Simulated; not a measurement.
**Molecular dynamics of ZrH₃Cl₂OF (part 1 of 3)**

- system: ZrH₃Cl₂OF
- method: RKS BLYP-D4/def2-SVP

It belongs to a series of runs on one base structure; here: dynamics from the highest image of the converged band. Figures and captions count atoms from 1; the log counts them from 0 in places.

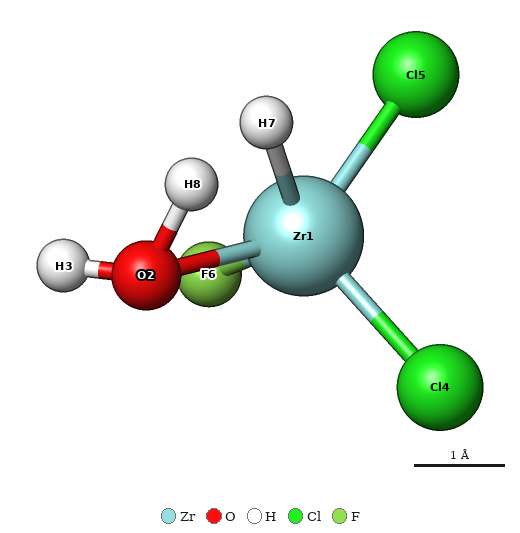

Fig. 1: The starting structure (ball-and-stick view, seen at a tilt; atoms are numbered from 1 in the order of the input). Sticks mark near contacts.

**Summary**

- outcome: finished
- mean temperature over the second half: 289 K
- trajectory: 200 steps, 100 fs
- ensemble: nve
- temperature in the input: 300.0 K
- time step: 0.5 fs
- potential energy (last step): −31132.3354 eV
- mean-field energy (last step): −31131.9285 eV
- largest force (length of the vector) (last step): 1.289 eV/Å
- hardware: 2 threads of Arm Neoverse V1, 24 GiB of memory available, shared host
- wall time: 9.9 min (CPU time 19 min)
- peak memory: 0.17 GiB

**Remarks**

So short a trajectory is not equilibrated.

**Input**
```yaml
crystal:
  periodic: [false, false, false]
  atoms:
    - { symbol: Zr, position_ang: [0.132559, 0.274588, -0.042428] }
    - { symbol: O, position_ang: [0.488012, -0.060328, 2.083341] }
    - { symbol: H, position_ang: [-0.195575, -0.346282, 2.72287] }
    - { symbol: Cl, position_ang: [2.118514, -0.500504, -1.049164] }
    - { symbol: Cl, position_ang: [-0.902025, 1.779754, -1.556233] }
    - { symbol: F, position_ang: [-1.256611, -1.042712, 0.061936] }
    - { symbol: H, position_ang: [0.447745, 1.91117, 1.125243] }
    - { symbol: H, position_ang: [0.490983, 1.123715, 1.872134] }
basis:
  gaussian: { orbitals: def2-SVP }
hamiltonian:
  xc: blyp
  dispersion: d4
md:
  timestep: 0.5
  n_steps: 200
  ensemble: nve
  temperature: 300.0
  initial_velocities: maxwell_boltzmann
  seed: 10786
```

Launch command:
```bash
dft run input.yaml --threads 2 --pin off --max-ram 3072MiB --backend cpu --events-out ev --progress --plain --runs-dir out
```

**Log**
```
Engine: dft, aarch64-unknown-linux-gnu
Functional definition: BLYP
  parameter beta = 0.0042
  parameter a = 0.04918
  parameter b = 0.132
  parameter c = 0.2533
  parameter d = 0.349
  exchange = b88_x(beta = beta)
  correlation = lyp_c(a = a, b = b, c = c, d = d)
1133 factors; their error is unknown
mean field evaluation 1: about -31124.3075 eV, gradient 6.6e1 eV
mean field evaluation 2: about -30986.4838 eV, gradient 2.7e2 eV
mean field evaluation 4: about -31130.4411 eV, gradient 2.7e1 eV
mean field evaluation 8: about -31131.9177 eV, gradient 2.8e-1 eV
mean field evaluation 16: about -31131.8717 eV, gradient 9.8e-4 eV
mean field -31131.87171978 eV, -1144.0751837612 hartree, gradient 1.6e-5 eV, S^2 0.000000; 0 other end points of the search recorded, 0 dependent functions left out
the calculation of the forces begins
reference -31131.87215606 eV, -1144.0751997942 hartree; 33, 33 occupied and 77, 77 virtual orbitals, 1133 factors
md step     0: t =     0.00 fs  T =   300.0 K  F+E_penalty+E_count = -31132.29559351 eV  E_kin = 0.232668 eV  conserved = -31132.06292551 eV  (32 SCF iters)
these checks for a lower state are left out or cut short: starts, cluster_reference, orbital_swaps, neighbouring_geometries, increment
1133 factors; their error is unknown
mean field -31131.86534381 eV, -1144.0749494486 hartree, gradient 1.5e-5 eV, S^2 0.000000; 0 other end points of the search recorded, 0 dependent functions left out
the calculation of the forces begins
reference -31131.86578011 eV, -1144.0749654823 hartree; 33, 33 occupied and 77, 77 virtual orbitals, 1133 factors
md step     1: t =     0.50 fs  T =   292.2 K  F+E_penalty+E_count = -31132.28940391 eV  E_kin = 0.226597 eV  conserved = -31132.06280695 eV  (32 SCF iters, 5 dispersion substeps)
[... from here on the SCF iterations and repeated set-up lines of each step are left out, up to the last step ...]
md step     2: t =     1.00 fs  T =   273.2 K  F+E_penalty+E_count = -31132.27428633 eV  E_kin = 0.211898 eV  conserved = -31132.06238790 eV  (32 SCF iters, 5 dispersion substeps)
md step     3: t =     1.50 fs  T =   251.5 K  F+E_penalty+E_count = -31132.25689428 eV  E_kin = 0.195047 eV  conserved = -31132.06184758 eV  (33 SCF iters, 5 dispersion substeps)
md step     4: t =     2.00 fs  T =   237.3 K  F+E_penalty+E_count = -31132.24554698 eV  E_kin = 0.184036 eV  conserved = -31132.06151062 eV  (33 SCF iters, 5 dispersion substeps)
md step     5: t =     2.50 fs  T =   236.9 K  F+E_penalty+E_count = -31132.24536467 eV  E_kin = 0.183762 eV  conserved = -31132.06160268 eV  (33 SCF iters, 5 dispersion substeps)
md step     6: t =     3.00 fs  T =   248.8 K  F+E_penalty+E_count = -31132.25497494 eV  E_kin = 0.192932 eV  conserved = -31132.06204296 eV  (34 SCF iters, 5 dispersion substeps)
md step     7: t =     3.50 fs  T =   264.5 K  F+E_penalty+E_count = -31132.26768278 eV  E_kin = 0.205158 eV  conserved = -31132.06252527 eV  (34 SCF iters, 5 dispersion substeps)
md step     8: t =     4.00 fs  T =   274.9 K  F+E_penalty+E_count = -31132.27598573 eV  E_kin = 0.213201 eV  conserved = -31132.06278438 eV  (34 SCF iters, 5 dispersion substeps)
md step     9: t =     4.50 fs  T =   274.5 K  F+E_penalty+E_count = -31132.27565131 eV  E_kin = 0.212898 eV  conserved = -31132.06275366 eV  (34 SCF iters, 5 dispersion substeps)
md step    10: t =     5.00 fs  T =   263.6 K  F+E_penalty+E_count = -31132.26692750 eV  E_kin = 0.204399 eV  conserved = -31132.06252813 eV  (34 SCF iters, 5 dispersion substeps)
md step    11: t =     5.50 fs  T =   246.3 K  F+E_penalty+E_count = -31132.25326317 eV  E_kin = 0.191017 eV  conserved = -31132.06224602 eV  (33 SCF iters, 5 dispersion substeps)
md step    12: t =     6.00 fs  T =   228.5 K  F+E_penalty+E_count = -31132.23920303 eV  E_kin = 0.177192 eV  conserved = -31132.06201126 eV  (33 SCF iters, 5 dispersion substeps)
md step    13: t =     6.50 fs  T =   215.1 K  F+E_penalty+E_count = -31132.22868296 eV  E_kin = 0.166806 eV  conserved = -31132.06187714 eV  (34 SCF iters, 5 dispersion substeps)
md step    14: t =     7.00 fs  T =   209.2 K  F+E_penalty+E_count = -31132.22407439 eV  E_kin = 0.162212 eV  conserved = -31132.06186249 eV  (33 SCF iters, 5 dispersion substeps)
md step    15: t =     7.50 fs  T =   211.2 K  F+E_penalty+E_count = -31132.22579236 eV  E_kin = 0.163820 eV  conserved = -31132.06197240 eV  (33 SCF iters, 5 dispersion substeps)
md step    16: t =     8.00 fs  T =   219.2 K  F+E_penalty+E_count = -31132.23220238 eV  E_kin = 0.170003 eV  conserved = -31132.06219927 eV  (33 SCF iters, 5 dispersion substeps)
md step    17: t =     8.50 fs  T =   228.6 K  F+E_penalty+E_count = -31132.23982515 eV  E_kin = 0.177328 eV  conserved = -31132.06249746 eV  (33 SCF iters, 5 dispersion substeps)
md step    18: t =     9.00 fs  T =   233.9 K  F+E_penalty+E_count = -31132.24418143 eV  E_kin = 0.181427 eV  conserved = -31132.06275482 eV  (33 SCF iters, 5 dispersion substeps)
md step    19: t =     9.50 fs  T =   230.5 K  F+E_penalty+E_count = -31132.24160426 eV  E_kin = 0.178789 eV  conserved = -31132.06281505 eV  (31 SCF iters, 5 dispersion substeps)
md step    20: t =    10.00 fs  T =   217.9 K  F+E_penalty+E_count = -31132.23157158 eV  E_kin = 0.168987 eV  conserved = -31132.06258438 eV  (32 SCF iters, 5 dispersion substeps)
md step    21: t =    10.50 fs  T =   200.8 K  F+E_penalty+E_count = -31132.21792341 eV  E_kin = 0.155757 eV  conserved = -31132.06216632 eV  (32 SCF iters, 5 dispersion substeps)
md step    22: t =    11.00 fs  T =   187.3 K  F+E_penalty+E_count = -31132.20714048 eV  E_kin = 0.145291 eV  conserved = -31132.06184912 eV  (33 SCF iters, 5 dispersion substeps)
md step    23: t =    11.50 fs  T =   183.3 K  F+E_penalty+E_count = -31132.20403761 eV  E_kin = 0.142162 eV  conserved = -31132.06187607 eV  (34 SCF iters, 5 dispersion substeps)
md step    24: t =    12.00 fs  T =   188.3 K  F+E_penalty+E_count = -31132.20822615 eV  E_kin = 0.146017 eV  conserved = -31132.06220958 eV  (32 SCF iters, 5 dispersion substeps)
md step    25: t =    12.50 fs  T =   196.1 K  F+E_penalty+E_count = -31132.21464388 eV  E_kin = 0.152068 eV  conserved = -31132.06257559 eV  (34 SCF iters, 5 dispersion substeps)
md step    26: t =    13.00 fs  T =   199.7 K  F+E_penalty+E_count = -31132.21756530 eV  E_kin = 0.154844 eV  conserved = -31132.06272112 eV  (33 SCF iters, 5 dispersion substeps)
md step    27: t =    13.50 fs  T =   195.8 K  F+E_penalty+E_count = -31132.21444325 eV  E_kin = 0.151853 eV  conserved = -31132.06259033 eV  (33 SCF iters, 5 dispersion substeps)
md step    28: t =    14.00 fs  T =   186.5 K  F+E_penalty+E_count = -31132.20693950 eV  E_kin = 0.144646 eV  conserved = -31132.06229363 eV  (34 SCF iters, 5 dispersion substeps)
md step    29: t =    14.50 fs  T =   177.2 K  F+E_penalty+E_count = -31132.19938596 eV  E_kin = 0.137393 eV  conserved = -31132.06199256 eV  (34 SCF iters, 5 dispersion substeps)
md step    30: t =    15.00 fs  T =   173.5 K  F+E_penalty+E_count = -31132.19635577 eV  E_kin = 0.134547 eV  conserved = -31132.06180903 eV  (34 SCF iters, 5 dispersion substeps)
md step    31: t =    15.50 fs  T =   179.1 K  F+E_penalty+E_count = -31132.20072944 eV  E_kin = 0.138933 eV  conserved = -31132.06179636 eV  (33 SCF iters, 5 dispersion substeps)
md step    32: t =    16.00 fs  T =   194.5 K  F+E_penalty+E_count = -31132.21278917 eV  E_kin = 0.150844 eV  conserved = -31132.06194529 eV  (33 SCF iters, 5 dispersion substeps)
md step    33: t =    16.50 fs  T =   216.8 K  F+E_penalty+E_count = -31132.23031618 eV  E_kin = 0.168116 eV  conserved = -31132.06220007 eV  (33 SCF iters, 5 dispersion substeps)
md step    34: t =    17.00 fs  T =   241.1 K  F+E_penalty+E_count = -31132.24944455 eV  E_kin = 0.186965 eV  conserved = -31132.06247986 eV  (33 SCF iters, 5 dispersion substeps)
md step    35: t =    17.50 fs  T =   262.0 K  F+E_penalty+E_count = -31132.26593415 eV  E_kin = 0.203233 eV  conserved = -31132.06270139 eV  (34 SCF iters, 5 dispersion substeps)
md step    36: t =    18.00 fs  T =   275.5 K  F+E_penalty+E_count = -31132.27649908 eV  E_kin = 0.213703 eV  conserved = -31132.06279582 eV  (34 SCF iters, 5 dispersion substeps)
md step    37: t =    18.50 fs  T =   280.0 K  F+E_penalty+E_count = -31132.27990742 eV  E_kin = 0.217192 eV  conserved = -31132.06271590 eV  (34 SCF iters, 5 dispersion substeps)
md step    38: t =    19.00 fs  T =   277.5 K  F+E_penalty+E_count = -31132.27769276 eV  E_kin = 0.215238 eV  conserved = -31132.06245441 eV  (29 SCF iters, 5 dispersion substeps)
md step    39: t =    19.50 fs  T =   273.4 K  F+E_penalty+E_count = -31132.27415640 eV  E_kin = 0.212064 eV  conserved = -31132.06209207 eV  (33 SCF iters, 5 dispersion substeps)
md step    40: t =    20.00 fs  T =   274.8 K  F+E_penalty+E_count = -31132.27494774 eV  E_kin = 0.213115 eV  conserved = -31132.06183253 eV  (34 SCF iters, 5 dispersion substeps)
md step    41: t =    20.50 fs  T =   286.3 K  F+E_penalty+E_count = -31132.28393068 eV  E_kin = 0.222039 eV  conserved = -31132.06189151 eV  (33 SCF iters, 5 dispersion substeps)
md step    42: t =    21.00 fs  T =   306.6 K  F+E_penalty+E_count = -31132.30006240 eV  E_kin = 0.237780 eV  conserved = -31132.06228268 eV  (33 SCF iters, 5 dispersion substeps)
md step    43: t =    21.50 fs  T =   328.2 K  F+E_penalty+E_count = -31132.31727928 eV  E_kin = 0.254519 eV  conserved = -31132.06276034 eV  (33 SCF iters, 5 dispersion substeps)
md step    44: t =    22.00 fs  T =   341.8 K  F+E_penalty+E_count = -31132.32812643 eV  E_kin = 0.265102 eV  conserved = -31132.06302413 eV  (33 SCF iters, 5 dispersion substeps)
md step    45: t =    22.50 fs  T =   342.1 K  F+E_penalty+E_count = -31132.32825123 eV  E_kin = 0.265304 eV  conserved = -31132.06294759 eV  (34 SCF iters, 5 dispersion substeps)
md step    46: t =    23.00 fs  T =   329.9 K  F+E_penalty+E_count = -31132.31845522 eV  E_kin = 0.255845 eV  conserved = -31132.06261023 eV  (33 SCF iters, 5 dispersion substeps)
md step    47: t =    23.50 fs  T =   311.4 K  F+E_penalty+E_count = -31132.30366108 eV  E_kin = 0.241475 eV  conserved = -31132.06218580 eV  (34 SCF iters, 5 dispersion substeps)
md step    48: t =    24.00 fs  T =   294.6 K  F+E_penalty+E_count = -31132.29031828 eV  E_kin = 0.228486 eV  conserved = -31132.06183273 eV  (34 SCF iters, 5 dispersion substeps)
md step    49: t =    24.50 fs  T =   286.6 K  F+E_penalty+E_count = -31132.28390799 eV  E_kin = 0.222259 eV  conserved = -31132.06164862 eV  (33 SCF iters, 5 dispersion substeps)
md step    50: t =    25.00 fs  T =   291.0 K  F+E_penalty+E_count = -31132.28733263 eV  E_kin = 0.225662 eV  conserved = -31132.06167036 eV  (33 SCF iters, 5 dispersion substeps)
md step    51: t =    25.50 fs  T =   307.4 K  F+E_penalty+E_count = -31132.30026823 eV  E_kin = 0.238381 eV  conserved = -31132.06188707 eV  (33 SCF iters, 5 dispersion substeps)
md step    52: t =    26.00 fs  T =   331.5 K  F+E_penalty+E_count = -31132.31932427 eV  E_kin = 0.257077 eV  conserved = -31132.06224704 eV  (34 SCF iters, 5 dispersion substeps)
md step    53: t =    26.50 fs  T =   356.2 K  F+E_penalty+E_count = -31132.33891063 eV  E_kin = 0.276255 eV  conserved = -31132.06265585 eV  (34 SCF iters, 5 dispersion substeps)
md step    54: t =    27.00 fs  T =   373.7 K  F+E_penalty+E_count = -31132.35280609 eV  E_kin = 0.289830 eV  conserved = -31132.06297600 eV  (34 SCF iters, 5 dispersion substeps)
md step    55: t =    27.50 fs  T =   378.2 K  F+E_penalty+E_count = -31132.35636219 eV  E_kin = 0.293311 eV  conserved = -31132.06305153 eV  (33 SCF iters, 5 dispersion substeps)
md step    56: t =    28.00 fs  T =   368.9 K  F+E_penalty+E_count = -31132.34889952 eV  E_kin = 0.286124 eV  conserved = -31132.06277548 eV  (32 SCF iters, 5 dispersion substeps)
md step    57: t =    28.50 fs  T =   352.0 K  F+E_penalty+E_count = -31132.33518131 eV  E_kin = 0.272978 eV  conserved = -31132.06220353 eV  (33 SCF iters, 5 dispersion substeps)
md step    58: t =    29.00 fs  T =   338.7 K  F+E_penalty+E_count = -31132.32431275 eV  E_kin = 0.262691 eV  conserved = -31132.06162205 eV  (34 SCF iters, 5 dispersion substeps)
md step    59: t =    29.50 fs  T =   340.2 K  F+E_penalty+E_count = -31132.32525397 eV  E_kin = 0.263830 eV  conserved = -31132.06142351 eV  (33 SCF iters, 5 dispersion substeps)
md step    60: t =    30.00 fs  T =   360.0 K  F+E_penalty+E_count = -31132.34099168 eV  E_kin = 0.279203 eV  conserved = -31132.06178834 eV  (34 SCF iters, 5 dispersion substeps)
md step    61: t =    30.50 fs  T =   391.3 K  F+E_penalty+E_count = -31132.36594335 eV  E_kin = 0.303451 eV  conserved = -31132.06249227 eV  (34 SCF iters, 5 dispersion substeps)
md step    62: t =    31.00 fs  T =   420.6 K  F+E_penalty+E_count = -31132.38926574 eV  E_kin = 0.326173 eV  conserved = -31132.06309278 eV  (34 SCF iters, 5 dispersion substeps)
md step    63: t =    31.50 fs  T =   436.0 K  F+E_penalty+E_count = -31132.40142334 eV  E_kin = 0.338137 eV  conserved = -31132.06328649 eV  (34 SCF iters, 5 dispersion substeps)
md step    64: t =    32.00 fs  T =   433.0 K  F+E_penalty+E_count = -31132.39890428 eV  E_kin = 0.335842 eV  conserved = -31132.06306261 eV  (34 SCF iters, 5 dispersion substeps)
md step    65: t =    32.50 fs  T =   415.3 K  F+E_penalty+E_count = -31132.38466433 eV  E_kin = 0.322062 eV  conserved = -31132.06260279 eV  (34 SCF iters, 5 dispersion substeps)
md step    66: t =    33.00 fs  T =   391.2 K  F+E_penalty+E_count = -31132.36552986 eV  E_kin = 0.303409 eV  conserved = -31132.06212133 eV  (34 SCF iters, 5 dispersion substeps)
md step    67: t =    33.50 fs  T =   370.2 K  F+E_penalty+E_count = -31132.34889925 eV  E_kin = 0.287125 eV  conserved = -31132.06177393 eV  (34 SCF iters, 5 dispersion substeps)
md step    68: t =    34.00 fs  T =   359.2 K  F+E_penalty+E_count = -31132.34021350 eV  E_kin = 0.278572 eV  conserved = -31132.06164162 eV  (32 SCF iters, 5 dispersion substeps)
md step    69: t =    34.50 fs  T =   360.8 K  F+E_penalty+E_count = -31132.34157420 eV  E_kin = 0.279830 eV  conserved = -31132.06174445 eV  (34 SCF iters, 5 dispersion substeps)
md step    70: t =    35.00 fs  T =   373.1 K  F+E_penalty+E_count = -31132.35137653 eV  E_kin = 0.289323 eV  conserved = -31132.06205335 eV  (33 SCF iters, 5 dispersion substeps)
md step    71: t =    35.50 fs  T =   389.8 K  F+E_penalty+E_count = -31132.36479476 eV  E_kin = 0.302305 eV  conserved = -31132.06248997 eV  (34 SCF iters, 5 dispersion substeps)
md step    72: t =    36.00 fs  T =   402.5 K  F+E_penalty+E_count = -31132.37509805 eV  E_kin = 0.312176 eV  conserved = -31132.06292193 eV  (34 SCF iters, 5 dispersion substeps)
md step    73: t =    36.50 fs  T =   403.1 K  F+E_penalty+E_count = -31132.37581725 eV  E_kin = 0.312644 eV  conserved = -31132.06317282 eV  (33 SCF iters, 5 dispersion substeps)
md step    74: t =    37.00 fs  T =   387.4 K  F+E_penalty+E_count = -31132.36352647 eV  E_kin = 0.300454 eV  conserved = -31132.06307292 eV  (33 SCF iters, 5 dispersion substeps)
md step    75: t =    37.50 fs  T =   358.2 K  F+E_penalty+E_count = -31132.34035450 eV  E_kin = 0.277785 eV  conserved = -31132.06256989 eV  (33 SCF iters, 5 dispersion substeps)
md step    76: t =    38.00 fs  T =   325.8 K  F+E_penalty+E_count = -31132.31453372 eV  E_kin = 0.252684 eV  conserved = -31132.06184947 eV  (31 SCF iters, 5 dispersion substeps)
md step    77: t =    38.50 fs  T =   304.3 K  F+E_penalty+E_count = -31132.29732544 eV  E_kin = 0.236004 eV  conserved = -31132.06132162 eV  (33 SCF iters, 5 dispersion substeps)
md step    78: t =    39.00 fs  T =   303.6 K  F+E_penalty+E_count = -31132.29678521 eV  E_kin = 0.235427 eV  conserved = -31132.06135817 eV  (33 SCF iters, 5 dispersion substeps)
md step    79: t =    39.50 fs  T =   322.8 K  F+E_penalty+E_count = -31132.31231734 eV  E_kin = 0.250360 eV  conserved = -31132.06195767 eV  (33 SCF iters, 5 dispersion substeps)
md step    80: t =    40.00 fs  T =   350.7 K  F+E_penalty+E_count = -31132.33474304 eV  E_kin = 0.272020 eV  conserved = -31132.06272353 eV  (33 SCF iters, 5 dispersion substeps)
md step    81: t =    40.50 fs  T =   372.6 K  F+E_penalty+E_count = -31132.35214355 eV  E_kin = 0.288938 eV  conserved = -31132.06320550 eV  (33 SCF iters, 5 dispersion substeps)
md step    82: t =    41.00 fs  T =   378.3 K  F+E_penalty+E_count = -31132.35664489 eV  E_kin = 0.293427 eV  conserved = -31132.06321765 eV  (34 SCF iters, 5 dispersion substeps)
md step    83: t =    41.50 fs  T =   367.0 K  F+E_penalty+E_count = -31132.34747786 eV  E_kin = 0.284617 eV  conserved = -31132.06286073 eV  (33 SCF iters, 5 dispersion substeps)
```
